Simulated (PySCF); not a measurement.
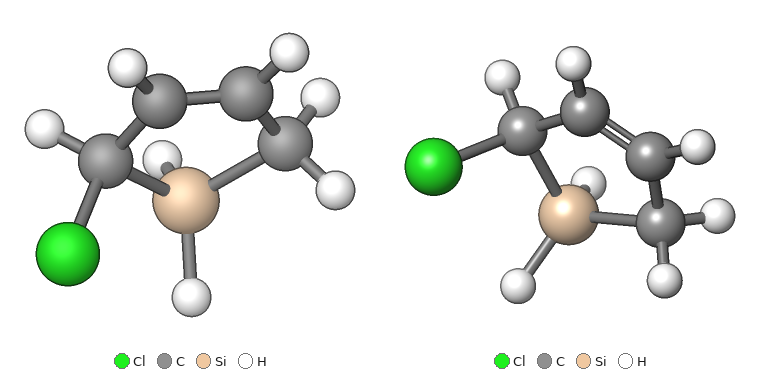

The same structure drawn twice, from different directions.

Computed geometry: GFN2-xTB optimisation. No frequency run is at hand to confirm it as a minimum.

Describe the molecule.

The molecule is C4H7ClSi. As SMILES it reads `Cl[C@H]1C=CC[SiH2]1`. Independent rings (smallest set): 1 of 5 members. Among its groups: alkene, C–Cl bond, Si–H bond. This geometry has C1 symmetry. Coordination, clear cases only: 2 C tetrahedral; 2 C trigonal planar.

Run time: the TDDFT CAM-B3LYP/def2-SVPD run behind this (13 atoms in its input) needed 82 s of wall time on one thread of Intel Xeon at 2.5 GHz, with a peak memory of 0.83 GiB. The host was shared with other jobs, which can slow a run.
